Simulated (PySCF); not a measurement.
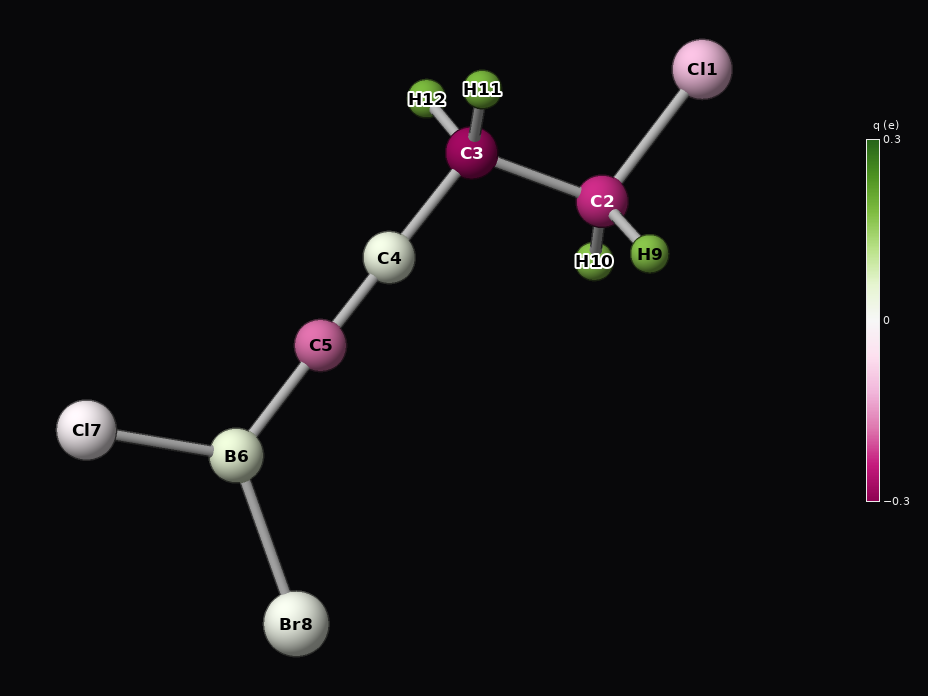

Atoms are coloured by their IAO charges. The computed structure is the end point of a GFN2-xTB optimisation. No frequency run is at hand to confirm it as a minimum. Level of theory: PBE0/pcSseg-1, gas phase (PySCF 2.14.0).

Which atom carries the highest charge (most positive or least negative)?

H11, H12 (0.18 to 0.19 e).

And the lowest?

C3 (−0.28 e).

List the IAO charges.

```tsv
atom	value (e)
Cl1	−0.11
C2	−0.23
C3	−0.28
C4	0.04
C5	−0.18
B6	0.05
Cl7	−0.02
Br8	0.02
H9	0.17
H10	0.17
H11	0.18
H12	0.19
```

The geometry is semi-empirical. Around B, Br such bond lengths and angles can be off by a tenth of an ångström or more and by several degrees, and values that hang on the shape move with them.

Run time: the PBE0/pcSseg-1 NMR shielding run behind this (12 atoms in its input) needed 57 s on one thread of Arm Neoverse N1, with a peak memory of 0.89 GiB. The host was shared, so the time is rough.
